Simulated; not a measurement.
## Molecular dynamics, with input and output: SiH₆O (part 1 of 3)

System: SiH₆O.
Method: RKS r2SCANh-D4/6-31G*.

It belongs to a series of runs on one base structure; here: dynamics from the highest image of the converged band. Figures and captions count atoms from 1; the log counts them from 0 in places.

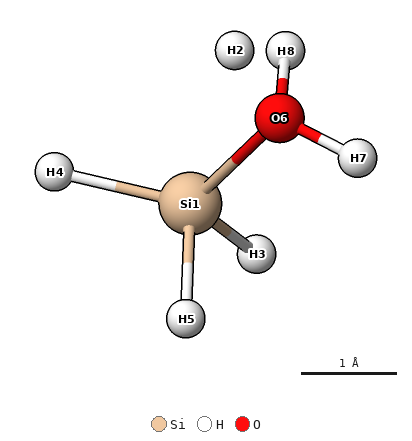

*The starting structure (ball-and-stick view, seen at a tilt; atoms are numbered from 1 in the order of the input).*

Bond lengths as drawn: H–O 0.97 to 1.14 Å, H–Si 1.48 to 1.51 Å and O–Si 1.89 Å.

### The input
```yaml
crystal:
  periodic: [false, false, false]
  atoms:
    - { symbol: Si, position_ang: [-0.230631, 0.068133, -0.134277] }
    - { symbol: H, position_ang: [-0.170011, 0.686805, 1.515045] }
    - { symbol: H, position_ang: [1.029214, -0.664286, 0.164159] }
    - { symbol: H, position_ang: [-0.04931, 1.439252, -0.66762] }
    - { symbol: H, position_ang: [-0.764738, -0.698271, -1.316847] }
    - { symbol: O, position_ang: [-1.835549, -0.327508, 0.773919] }
    - { symbol: H, position_ang: [-2.067158, -1.269846, 0.853508] }
    - { symbol: H, position_ang: [-1.174015, 0.136023, 1.575915] }
basis:
  gaussian: { orbitals: "6-31G*" }
hamiltonian:
  xc: r2scanh
  dispersion: d4
md:
  timestep: 0.5
  n_steps: 200
  ensemble: nve
  temperature: 100.0
  initial_velocities: maxwell_boltzmann
  seed: 3017
```

Launch command:
```bash
dft run input.yaml --threads 1 --pin off --max-ram 2048MiB --backend cpu --events-out ev --progress --plain --runs-dir out
```

### Output
```
Engine: dft, x86_64-unknown-linux-gnu
Functional definition: r2SCANh
  parameter a = 0.1
  parameter k0 = 0.174
  parameter k1 = 0.065
  parameter a1 = 4.9479
  exchange = (1 - a)*r2scan_x(k0 = k0, k1 = k1, a1 = a1) + a*exact_x
  correlation = r2scan_c
516 factors; integrals over basis functions are off by at most 6.5e-4 eV
mean field evaluation 1: about -10014.8245 eV, gradient 3.8e1 eV
mean field evaluation 2: about -10010.3800 eV, gradient 6.3e1 eV
mean field evaluation 4: about -10017.2766 eV, gradient 9.2e-1 eV
mean field evaluation 8: about -10017.2783 eV, gradient 5.7e-3 eV
mean field -10017.27825338 eV, -368.1281858565 hartree, gradient 1.4e-5 eV, S^2 0.000000; 0 other end points of the search recorded, 0 dependent functions left out
the calculation of the forces begins
reference -10017.27826096 eV, -368.1281861352 hartree; 14, 14 occupied and 32, 32 virtual orbitals, 516 factors
md step     0: t =     0.00 fs  T =   100.0 K  F+E_penalty+E_count = -10017.30220806 eV  E_kin = 0.077556 eV  conserved = -10017.22465206 eV  (21 SCF iters)
these checks for a lower state are left out or cut short: starts, cluster_reference, orbital_swaps, neighbouring_geometries, increment
516 factors; integrals over basis functions are off by at most 6.5e-4 eV
mean field evaluation 16: about -10017.2768 eV, gradient 5.7e-4 eV
mean field -10017.27680910 eV, -368.1281327803 hartree, gradient 1.3e-5 eV, S^2 0.000000; 0 other end points of the search recorded, 0 dependent functions left out
the calculation of the forces begins
reference -10017.27681668 eV, -368.1281330588 hartree; 14, 14 occupied and 32, 32 virtual orbitals, 516 factors
md step     1: t =     0.50 fs  T =    98.2 K  F+E_penalty+E_count = -10017.30077185 eV  E_kin = 0.076143 eV  conserved = -10017.22462904 eV  (20 SCF iters)
[... from here on the SCF iterations and repeated set-up lines of each step are left out, up to the last step ...]
md step     2: t =     1.00 fs  T =    93.2 K  F+E_penalty+E_count = -10017.29682297 eV  E_kin = 0.072245 eV  conserved = -10017.22457805 eV  (20 SCF iters)
md step     3: t =     1.50 fs  T =    85.9 K  F+E_penalty+E_count = -10017.29113712 eV  E_kin = 0.066620 eV  conserved = -10017.22451678 eV  (20 SCF iters)
md step     4: t =     2.00 fs  T =    77.6 K  F+E_penalty+E_count = -10017.28465632 eV  E_kin = 0.060191 eV  conserved = -10017.22446521 eV  (20 SCF iters)
md step     5: t =     2.50 fs  T =    69.3 K  F+E_penalty+E_count = -10017.27818223 eV  E_kin = 0.053746 eV  conserved = -10017.22443602 eV  (20 SCF iters)
md step     6: t =     3.00 fs  T =    61.6 K  F+E_penalty+E_count = -10017.27218036 eV  E_kin = 0.047751 eV  conserved = -10017.22442902 eV  (20 SCF iters)
md step     7: t =     3.50 fs  T =    54.6 K  F+E_penalty+E_count = -10017.26677842 eV  E_kin = 0.042345 eV  conserved = -10017.22443341 eV  (20 SCF iters)
md step     8: t =     4.00 fs  T =    48.3 K  F+E_penalty+E_count = -10017.26192620 eV  E_kin = 0.037490 eV  conserved = -10017.22443594 eV  (20 SCF iters)
md step     9: t =     4.50 fs  T =    42.8 K  F+E_penalty+E_count = -10017.25759611 eV  E_kin = 0.033167 eV  conserved = -10017.22442884 eV  (20 SCF iters)
md step    10: t =     5.00 fs  T =    38.0 K  F+E_penalty+E_count = -10017.25390299 eV  E_kin = 0.029490 eV  conserved = -10017.22441333 eV  (20 SCF iters)
md step    11: t =     5.50 fs  T =    34.4 K  F+E_penalty+E_count = -10017.25108959 eV  E_kin = 0.026692 eV  conserved = -10017.22439715 eV  (20 SCF iters)
md step    12: t =     6.00 fs  T =    32.3 K  F+E_penalty+E_count = -10017.24940862 eV  E_kin = 0.025019 eV  conserved = -10017.22438973 eV  (20 SCF iters)
md step    13: t =     6.50 fs  T =    31.7 K  F+E_penalty+E_count = -10017.24897751 eV  E_kin = 0.024580 eV  conserved = -10017.22439713 eV  (20 SCF iters)
md step    14: t =     7.00 fs  T =    32.6 K  F+E_penalty+E_count = -10017.24968534 eV  E_kin = 0.025267 eV  conserved = -10017.22441857 eV  (21 SCF iters)
md step    15: t =     7.50 fs  T =    34.5 K  F+E_penalty+E_count = -10017.25120437 eV  E_kin = 0.026758 eV  conserved = -10017.22444614 eV  (20 SCF iters)
md step    16: t =     8.00 fs  T =    36.9 K  F+E_penalty+E_count = -10017.25311623 eV  E_kin = 0.028650 eV  conserved = -10017.22446643 eV  (20 SCF iters)
md step    17: t =     8.50 fs  T =    39.5 K  F+E_penalty+E_count = -10017.25512241 eV  E_kin = 0.030657 eV  conserved = -10017.22446507 eV  (22 SCF iters)
md step    18: t =     9.00 fs  T =    42.3 K  F+E_penalty+E_count = -10017.25726763 eV  E_kin = 0.032835 eV  conserved = -10017.22443264 eV  (22 SCF iters)
md step    19: t =     9.50 fs  T =    46.0 K  F+E_penalty+E_count = -10017.26008197 eV  E_kin = 0.035712 eV  conserved = -10017.22437043 eV  (22 SCF iters)
md step    20: t =    10.00 fs  T =    51.9 K  F+E_penalty+E_count = -10017.26455537 eV  E_kin = 0.040263 eV  conserved = -10017.22429250 eV  (22 SCF iters)
md step    21: t =    10.50 fs  T =    61.5 K  F+E_penalty+E_count = -10017.27191856 eV  E_kin = 0.047698 eV  conserved = -10017.22422036 eV  (22 SCF iters)
md step    22: t =    11.00 fs  T =    76.2 K  F+E_penalty+E_count = -10017.28330799 eV  E_kin = 0.059134 eV  conserved = -10017.22417383 eV  (22 SCF iters)
md step    23: t =    11.50 fs  T =    97.1 K  F+E_penalty+E_count = -10017.29946926 eV  E_kin = 0.075309 eV  conserved = -10017.22415985 eV  (22 SCF iters)
md step    24: t =    12.00 fs  T =   124.4 K  F+E_penalty+E_count = -10017.32065738 eV  E_kin = 0.096488 eV  conserved = -10017.22416949 eV  (22 SCF iters)
md step    25: t =    12.50 fs  T =   158.1 K  F+E_penalty+E_count = -10017.34678222 eV  E_kin = 0.122598 eV  conserved = -10017.22418446 eV  (22 SCF iters)
md step    26: t =    13.00 fs  T =   197.9 K  F+E_penalty+E_count = -10017.37770412 eV  E_kin = 0.153516 eV  conserved = -10017.22418775 eV  (22 SCF iters)
md step    27: t =    13.50 fs  T =   244.1 K  F+E_penalty+E_count = -10017.41350432 eV  E_kin = 0.189327 eV  conserved = -10017.22417762 eV  (23 SCF iters)
md step    28: t =    14.00 fs  T =   297.0 K  F+E_penalty+E_count = -10017.45454240 eV  E_kin = 0.230367 eV  conserved = -10017.22417503 eV  (22 SCF iters)
md step    29: t =    14.50 fs  T =   357.1 K  F+E_penalty+E_count = -10017.50119552 eV  E_kin = 0.276978 eV  conserved = -10017.22421792 eV  (21 SCF iters)
md step    30: t =    15.00 fs  T =   424.3 K  F+E_penalty+E_count = -10017.55337684 eV  E_kin = 0.329043 eV  conserved = -10017.22433387 eV  (21 SCF iters)
md step    31: t =    15.50 fs  T =   497.3 K  F+E_penalty+E_count = -10017.61018864 eV  E_kin = 0.385676 eV  conserved = -10017.22451305 eV  (21 SCF iters)
md step    32: t =    16.00 fs  T =   574.4 K  F+E_penalty+E_count = -10017.67013453 eV  E_kin = 0.445456 eV  conserved = -10017.22467814 eV  (21 SCF iters)
md step    33: t =    16.50 fs  T =   654.5 K  F+E_penalty+E_count = -10017.73227339 eV  E_kin = 0.507585 eV  conserved = -10017.22468845 eV  (21 SCF iters)
md step    34: t =    17.00 fs  T =   739.7 K  F+E_penalty+E_count = -10017.79813626 eV  E_kin = 0.573697 eV  conserved = -10017.22443914 eV  (21 SCF iters)
md step    35: t =    17.50 fs  T =   836.5 K  F+E_penalty+E_count = -10017.87281318 eV  E_kin = 0.648755 eV  conserved = -10017.22405796 eV  (21 SCF iters)
md step    36: t =    18.00 fs  T =   952.6 K  F+E_penalty+E_count = -10017.96268660 eV  E_kin = 0.738776 eV  conserved = -10017.22391024 eV  (21 SCF iters, 3 dispersion substeps)
md step    37: t =    18.50 fs  T =  1090.5 K  F+E_penalty+E_count = -10018.06999835 eV  E_kin = 0.845727 eV  conserved = -10017.22427103 eV  (21 SCF iters, 3 dispersion substeps)
md step    38: t =    19.00 fs  T =  1243.1 K  F+E_penalty+E_count = -10018.18908498 eV  E_kin = 0.964116 eV  conserved = -10017.22496935 eV  (22 SCF iters, 3 dispersion substeps)
md step    39: t =    19.50 fs  T =  1397.1 K  F+E_penalty+E_count = -10018.30905536 eV  E_kin = 1.083520 eV  conserved = -10017.22553496 eV  (22 SCF iters, 3 dispersion substeps)
md step    40: t =    20.00 fs  T =  1540.8 K  F+E_penalty+E_count = -10018.42068928 eV  E_kin = 1.195006 eV  conserved = -10017.22568353 eV  (21 SCF iters, 3 dispersion substeps)
md step    41: t =    20.50 fs  T =  1670.4 K  F+E_penalty+E_count = -10018.52095477 eV  E_kin = 1.295489 eV  conserved = -10017.22546538 eV  (22 SCF iters, 3 dispersion substeps)
md step    42: t =    21.00 fs  T =  1789.1 K  F+E_penalty+E_count = -10018.61262405 eV  E_kin = 1.387533 eV  conserved = -10017.22509091 eV  (21 SCF iters, 3 dispersion substeps)
md step    43: t =    21.50 fs  T =  1903.6 K  F+E_penalty+E_count = -10018.70113541 eV  E_kin = 1.476356 eV  conserved = -10017.22477982 eV  (21 SCF iters, 3 dispersion substeps)
md step    44: t =    22.00 fs  T =  2019.9 K  F+E_penalty+E_count = -10018.79120073 eV  E_kin = 1.566534 eV  conserved = -10017.22466679 eV  (20 SCF iters, 3 dispersion substeps)
md step    45: t =    22.50 fs  T =  2140.0 K  F+E_penalty+E_count = -10018.88453258 eV  E_kin = 1.659705 eV  conserved = -10017.22482725 eV  (21 SCF iters, 3 dispersion substeps)
md step    46: t =    23.00 fs  T =  2260.8 K  F+E_penalty+E_count = -10018.97862051 eV  E_kin = 1.753352 eV  conserved = -10017.22526823 eV  (21 SCF iters, 3 dispersion substeps)
md step    47: t =    23.50 fs  T =  2373.7 K  F+E_penalty+E_count = -10019.06680357 eV  E_kin = 1.840962 eV  conserved = -10017.22584195 eV  (21 SCF iters, 3 dispersion substeps)
md step    48: t =    24.00 fs  T =  2468.5 K  F+E_penalty+E_count = -10019.14071207 eV  E_kin = 1.914484 eV  conserved = -10017.22622772 eV  (21 SCF iters, 3 dispersion substeps)
md step    49: t =    24.50 fs  T =  2539.0 K  F+E_penalty+E_count = -10019.19521517 eV  E_kin = 1.969142 eV  conserved = -10017.22607360 eV  (21 SCF iters, 3 dispersion substeps)
md step    50: t =    25.00 fs  T =  2589.8 K  F+E_penalty+E_count = -10019.23378349 eV  E_kin = 2.008515 eV  conserved = -10017.22526841 eV  (21 SCF iters, 3 dispersion substeps)
md step    51: t =    25.50 fs  T =  2635.8 K  F+E_penalty+E_count = -10019.26877669 eV  E_kin = 2.044235 eV  conserved = -10017.22454208 eV  (21 SCF iters, 3 dispersion substeps)
md step    52: t =    26.00 fs  T =  2690.5 K  F+E_penalty+E_count = -10019.31123142 eV  E_kin = 2.086623 eV  conserved = -10017.22460865 eV  (22 SCF iters, 3 dispersion substeps)
md step    53: t =    26.50 fs  T =  2752.0 K  F+E_penalty+E_count = -10019.35985959 eV  E_kin = 2.134363 eV  conserved = -10017.22549670 eV  (22 SCF iters, 3 dispersion substeps)
md step    54: t =    27.00 fs  T =  2804.7 K  F+E_penalty+E_count = -10019.40148827 eV  E_kin = 2.175177 eV  conserved = -10017.22631079 eV  (24 SCF iters, 3 dispersion substeps)
md step    55: t =    27.50 fs  T =  2832.8 K  F+E_penalty+E_count = -10019.42339949 eV  E_kin = 2.196970 eV  conserved = -10017.22642928 eV  (23 SCF iters, 3 dispersion substeps)
md step    56: t =    28.00 fs  T =  2832.6 K  F+E_penalty+E_count = -10019.42284887 eV  E_kin = 2.196868 eV  conserved = -10017.22598124 eV  (23 SCF iters, 3 dispersion substeps)
md step    57: t =    28.50 fs  T =  2812.0 K  F+E_penalty+E_count = -10019.40619208 eV  E_kin = 2.180846 eV  conserved = -10017.22534642 eV  (24 SCF iters, 3 dispersion substeps)
md step    58: t =    29.00 fs  T =  2782.7 K  F+E_penalty+E_count = -10019.38303922 eV  E_kin = 2.158156 eV  conserved = -10017.22488289 eV  (23 SCF iters, 3 dispersion substeps)
md step    59: t =    29.50 fs  T =  2754.1 K  F+E_penalty+E_count = -10019.36069253 eV  E_kin = 2.135942 eV  conserved = -10017.22475101 eV  (24 SCF iters, 3 dispersion substeps)
md step    60: t =    30.00 fs  T =  2728.9 K  F+E_penalty+E_count = -10019.34139210 eV  E_kin = 2.116434 eV  conserved = -10017.22495794 eV  (23 SCF iters, 3 dispersion substeps)
md step    61: t =    30.50 fs  T =  2703.2 K  F+E_penalty+E_count = -10019.32195963 eV  E_kin = 2.096523 eV  conserved = -10017.22543693 eV  (22 SCF iters, 3 dispersion substeps)
md step    62: t =    31.00 fs  T =  2667.9 K  F+E_penalty+E_count = -10019.29510088 eV  E_kin = 2.069143 eV  conserved = -10017.22595833 eV  (22 SCF iters, 3 dispersion substeps)
md step    63: t =    31.50 fs  T =  2613.5 K  F+E_penalty+E_count = -10019.25313160 eV  E_kin = 2.026947 eV  conserved = -10017.22618468 eV  (21 SCF iters, 3 dispersion substeps)
md step    64: t =    32.00 fs  T =  2537.3 K  F+E_penalty+E_count = -10019.19354645 eV  E_kin = 1.967819 eV  conserved = -10017.22572748 eV  (20 SCF iters, 3 dispersion substeps)
md step    65: t =    32.50 fs  T =  2449.1 K  F+E_penalty+E_count = -10019.12415890 eV  E_kin = 1.899457 eV  conserved = -10017.22470227 eV  (24 SCF iters, 3 dispersion substeps)
md step    66: t =    33.00 fs  T =  2368.9 K  F+E_penalty+E_count = -10019.06105145 eV  E_kin = 1.837222 eV  conserved = -10017.22382995 eV  (23 SCF iters, 3 dispersion substeps)
md step    67: t =    33.50 fs  T =  2312.3 K  F+E_penalty+E_count = -10019.01724117 eV  E_kin = 1.793315 eV  conserved = -10017.22392603 eV  (23 SCF iters, 3 dispersion substeps)
md step    68: t =    34.00 fs  T =  2278.0 K  F+E_penalty+E_count = -10018.99146902 eV  E_kin = 1.766703 eV  conserved = -10017.22476568 eV  (24 SCF iters, 3 dispersion substeps)
md step    69: t =    34.50 fs  T =  2250.9 K  F+E_penalty+E_count = -10018.97116243 eV  E_kin = 1.745715 eV  conserved = -10017.22544737 eV  (23 SCF iters, 3 dispersion substeps)
md step    70: t =    35.00 fs  T =  2217.9 K  F+E_penalty+E_count = -10018.94550701 eV  E_kin = 1.720078 eV  conserved = -10017.22542917 eV  (23 SCF iters, 3 dispersion substeps)
md step    71: t =    35.50 fs  T =  2177.8 K  F+E_penalty+E_count = -10018.91387149 eV  E_kin = 1.688999 eV  conserved = -10017.22487222 eV  (23 SCF iters, 3 dispersion substeps)
md step    72: t =    36.00 fs  T =  2140.4 K  F+E_penalty+E_count = -10018.88422378 eV  E_kin = 1.660047 eV  conserved = -10017.22417643 eV  (23 SCF iters, 3 dispersion substeps)
md step    73: t =    36.50 fs  T =  2118.9 K  F+E_penalty+E_count = -10018.86701557 eV  E_kin = 1.643318 eV  conserved = -10017.22369756 eV  (23 SCF iters, 3 dispersion substeps)
md step    74: t =    37.00 fs  T =  2122.4 K  F+E_penalty+E_count = -10018.86966522 eV  E_kin = 1.646065 eV  conserved = -10017.22359980 eV  (23 SCF iters, 3 dispersion substeps)
md step    75: t =    37.50 fs  T =  2152.9 K  F+E_penalty+E_count = -10018.89362557 eV  E_kin = 1.669694 eV  conserved = -10017.22393125 eV  (23 SCF iters, 3 dispersion substeps)
md step    76: t =    38.00 fs  T =  2203.7 K  F+E_penalty+E_count = -10018.93369533 eV  E_kin = 1.709101 eV  conserved = -10017.22459443 eV  (24 SCF iters, 3 dispersion substeps)
md step    77: t =    38.50 fs  T =  2262.0 K  F+E_penalty+E_count = -10018.97964076 eV  E_kin = 1.754306 eV  conserved = -10017.22533478 eV  (24 SCF iters, 3 dispersion substeps)
md step    78: t =    39.00 fs  T =  2314.1 K  F+E_penalty+E_count = -10019.02046026 eV  E_kin = 1.794730 eV  conserved = -10017.22573022 eV  (23 SCF iters, 3 dispersion substeps)
md step    79: t =    39.50 fs  T =  2353.7 K  F+E_penalty+E_count = -10019.05086253 eV  E_kin = 1.825442 eV  conserved = -10017.22542064 eV  (24 SCF iters, 3 dispersion substeps)
md step    80: t =    40.00 fs  T =  2387.5 K  F+E_penalty+E_count = -10019.07622361 eV  E_kin = 1.851654 eV  conserved = -10017.22456980 eV  (22 SCF iters, 3 dispersion substeps)
md step    81: t =    40.50 fs  T =  2431.1 K  F+E_penalty+E_count = -10019.10950337 eV  E_kin = 1.885495 eV  conserved = -10017.22400858 eV  (22 SCF iters, 3 dispersion substeps)
md step    82: t =    41.00 fs  T =  2494.3 K  F+E_penalty+E_count = -10019.15889172 eV  E_kin = 1.934463 eV  conserved = -10017.22442918 eV  (22 SCF iters, 3 dispersion substeps)
md step    83: t =    41.50 fs  T =  2569.2 K  F+E_penalty+E_count = -10019.21801962 eV  E_kin = 1.992542 eV  conserved = -10017.22547788 eV  (22 SCF iters, 3 dispersion substeps)
md step    84: t =    42.00 fs  T =  2636.4 K  F+E_penalty+E_count = -10019.27089399 eV  E_kin = 2.044650 eV  conserved = -10017.22624393 eV  (22 SCF iters, 3 dispersion substeps)
md step    85: t =    42.50 fs  T =  2680.4 K  F+E_penalty+E_count = -10019.30510988 eV  E_kin = 2.078818 eV  conserved = -10017.22629172 eV  (22 SCF iters, 3 dispersion substeps)
md step    86: t =    43.00 fs  T =  2698.8 K  F+E_penalty+E_count = -10019.31889278 eV  E_kin = 2.093073 eV  conserved = -10017.22581970 eV  (22 SCF iters, 3 dispersion substeps)
md step    87: t =    43.50 fs  T =  2699.4 K  F+E_penalty+E_count = -10019.31876447 eV  E_kin = 2.093543 eV  conserved = -10017.22522161 eV  (22 SCF iters, 3 dispersion substeps)
md step    88: t =    44.00 fs  T =  2693.4 K  F+E_penalty+E_count = -10019.31367253 eV  E_kin = 2.088889 eV  conserved = -10017.22478373 eV  (22 SCF iters, 3 dispersion substeps)
md step    89: t =    44.50 fs  T =  2689.2 K  F+E_penalty+E_count = -10019.31030729 eV  E_kin = 2.085657 eV  conserved = -10017.22464986 eV  (22 SCF iters, 3 dispersion substeps)
md step    90: t =    45.00 fs  T =  2689.3 K  F+E_penalty+E_count = -10019.31061041 eV  E_kin = 2.085745 eV  conserved = -10017.22486539 eV  (22 SCF iters, 3 dispersion substeps)
md step    91: t =    45.50 fs  T =  2689.3 K  F+E_penalty+E_count = -10019.31107758 eV  E_kin = 2.085718 eV  conserved = -10017.22535966 eV  (22 SCF iters, 3 dispersion substeps)
md step    92: t =    46.00 fs  T =  2679.6 K  F+E_penalty+E_count = -10019.30405776 eV  E_kin = 2.078167 eV  conserved = -10017.22589066 eV  (22 SCF iters, 3 dispersion substeps)
md step    93: t =    46.50 fs  T =  2650.6 K  F+E_penalty+E_count = -10019.28178146 eV  E_kin = 2.055734 eV  conserved = -10017.22604727 eV  (22 SCF iters, 3 dispersion substeps)
md step    94: t =    47.00 fs  T =  2600.9 K  F+E_penalty+E_count = -10019.24263671 eV  E_kin = 2.017132 eV  conserved = -10017.22550486 eV  (22 SCF iters, 3 dispersion substeps)
md step    95: t =    47.50 fs  T =  2541.4 K  F+E_penalty+E_count = -10019.19551517 eV  E_kin = 1.971008 eV  conserved = -10017.22450747 eV  (22 SCF iters, 3 dispersion substeps)
md step    96: t =    48.00 fs  T =  2490.6 K  F+E_penalty+E_count = -10019.15553926 eV  E_kin = 1.931618 eV  conserved = -10017.22392154 eV  (22 SCF iters, 3 dispersion substeps)
md step    97: t =    48.50 fs  T =  2458.9 K  F+E_penalty+E_count = -10019.13137121 eV  E_kin = 1.907058 eV  conserved = -10017.22431328 eV  (22 SCF iters, 3 dispersion substeps)
md step    98: t =    49.00 fs  T =  2439.6 K  F+E_penalty+E_count = -10019.11724954 eV  E_kin = 1.892057 eV  conserved = -10017.22519300 eV  (22 SCF iters, 3 dispersion substeps)
md step    99: t =    49.50 fs  T =  2416.5 K  F+E_penalty+E_count = -10019.09983436 eV  E_kin = 1.874143 eV  conserved = -10017.22569113 eV  (21 SCF iters, 3 dispersion substeps)
md step   100: t =    50.00 fs  T =  2379.4 K  F+E_penalty+E_count = -10019.07089645 eV  E_kin = 1.845387 eV  conserved = -10017.22550995 eV  (21 SCF iters, 3 dispersion substeps)
md step   101: t =    50.50 fs  T =  2330.5 K  F+E_penalty+E_count = -10019.03237167 eV  E_kin = 1.807445 eV  conserved = -10017.22492714 eV  (21 SCF iters, 3 dispersion substeps)
md step   102: t =    51.00 fs  T =  2280.2 K  F+E_penalty+E_count = -10018.99274681 eV  E_kin = 1.768414 eV  conserved = -10017.22433331 eV  (22 SCF iters, 3 dispersion substeps)
md step   103: t =    51.50 fs  T =  2239.8 K  F+E_penalty+E_count = -10018.96111355 eV  E_kin = 1.737137 eV  conserved = -10017.22397661 eV  (22 SCF iters, 3 dispersion substeps)
md step   104: t =    52.00 fs  T =  2216.6 K  F+E_penalty+E_count = -10018.94305022 eV  E_kin = 1.719097 eV  conserved = -10017.22395351 eV  (21 SCF iters, 3 dispersion substeps)
md step   105: t =    52.50 fs  T =  2210.8 K  F+E_penalty+E_count = -10018.93889852 eV  E_kin = 1.714640 eV  conserved = -10017.22425832 eV  (21 SCF iters, 3 dispersion substeps)
```

The r2SCANh-D4/6-31G* dynamics run behind this (8 atoms in its input) needed 3 min of wall time on one thread of Intel Xeon 6975P-C (Granite Rapids), with a peak memory of 0.13 GiB. The host was shared, and the program was a development build.
